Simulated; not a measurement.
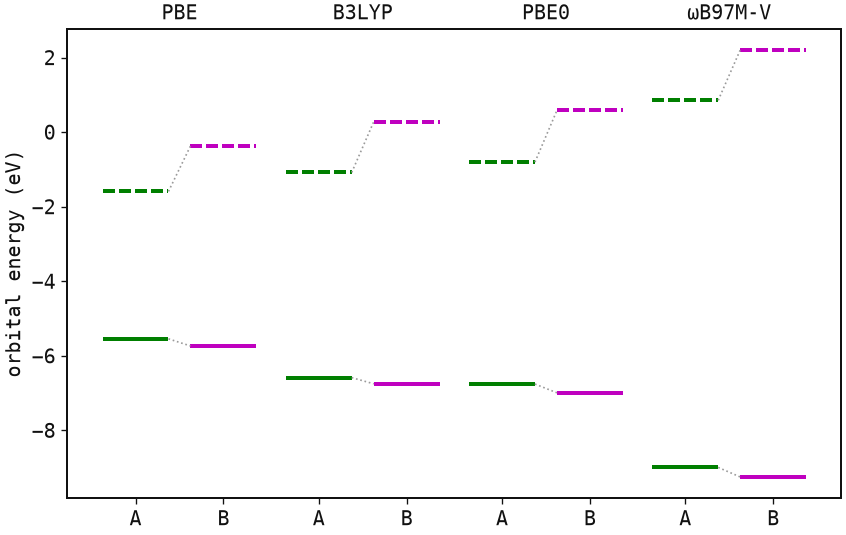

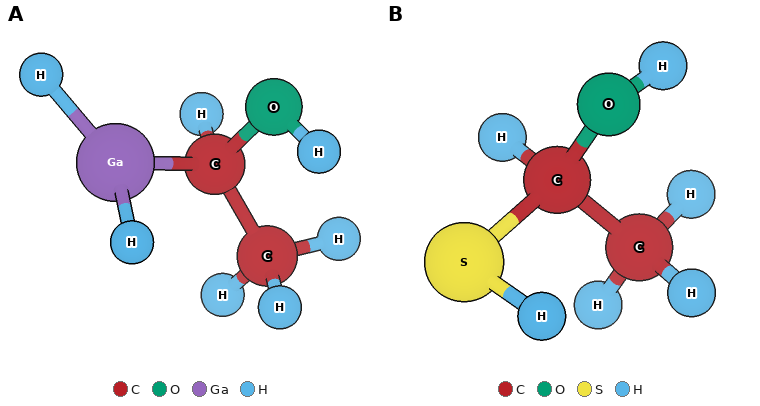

One change: A, C₂H₇GaO (SMILES C[C@H](O)[GaH2]), becomes B, C₂H₆OS (SMILES C[C@H](O)S). GaH₂ on C is replaced by SH. HOMO (solid) and LUMO (dashed) computed in def2-TZVPP at PBE0-D4/def2-TZVP geometries, both minima by their frequencies, gas phase. Empty levels above zero depend strongly on the basis.

### What does the change do to HOMO and LUMO?

PBE: the HOMO falls by 0.19 eV, the LUMO rises by 1.22 eV, and the separation goes from 3.96 to 5.36 eV. B3LYP: the HOMO falls by 0.17 eV, the LUMO rises by 1.36 eV, and the separation goes from 5.50 to 7.03 eV. PBE0: the HOMO falls by 0.23 eV, the LUMO rises by 1.39 eV, and the separation goes from 5.96 to 7.58 eV. ωB97M-V: the HOMO falls by 0.26 eV, the LUMO rises by 1.35 eV, and the separation goes from 9.85 to 11.45 eV.

### Do the functionals agree on the effect?

They agree on the direction for both levels; the HOMO shift lies between −0.26 and −0.17 eV and the LUMO shift between 1.22 and 1.39 eV, while the separations themselves differ by up to 6.1 eV between functionals.
